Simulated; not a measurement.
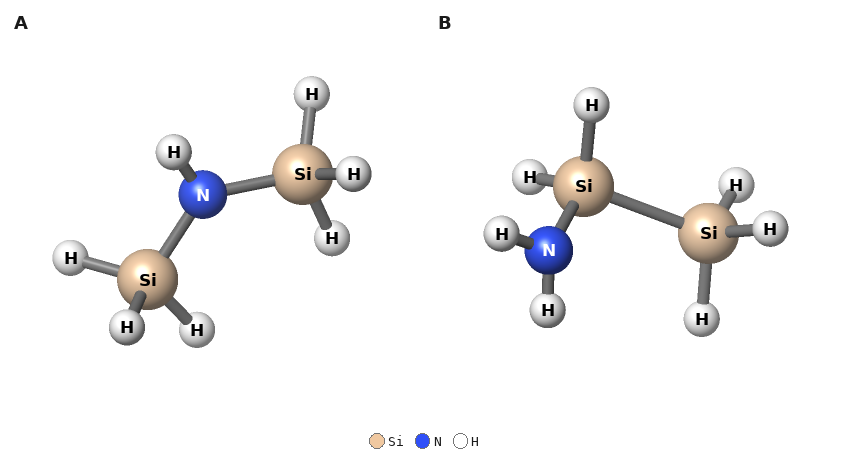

2 stationary structures of one formula. Geometries: PBE0-D4/def2-TZVP. Electronic energies: CCSD(T)/CBS (from def2-TZVPP and def2-QZVPP), without zero-point energy.

Which structure is the most stable?

A is lowest (a minimum); B lies 0.607 eV above it. A is `[SiH3]N[SiH3]`, B is `N[SiH2][SiH3]`.

Give E(B) − E(A) in eV at these levels too: ωB97X-V/def2-TZVPP; CAM-B3LYP-D4/def2-TZVPP; PBE-D4/def2-TZVPP; ωB97M-V/def2-SVP; SPW92 (LDA)/def2-TZVPP; PBE0-D4/def2-TZVP; ωB97M-V/def2-TZVPP; RHF-CCSD(T) (frozen core)/def2-QZVPP.

| level | E(B) − E(A) (eV) |
| --- | --- |
| ωB97X-V/def2-TZVPP | +0.567 |
| CAM-B3LYP-D4/def2-TZVPP | +0.624 |
| PBE-D4/def2-TZVPP | +0.378 |
| ωB97M-V/def2-SVP | +0.614 |
| SPW92 (LDA)/def2-TZVPP | +0.404 |
| PBE0-D4/def2-TZVP | +0.465 |
| ωB97M-V/def2-TZVPP | +0.624 |
| RHF-CCSD(T) (frozen core)/def2-QZVPP | +0.612 |

Timing: 16 of the runs behind this (inputs of 10 atoms) took 1.9 s to 2.8 min of wall time each (median 10 s), on 2 threads (processor not recorded), plus one NVIDIA H100 GPU for 2 of the runs. Some GPUs were shared, and the program was a development build.
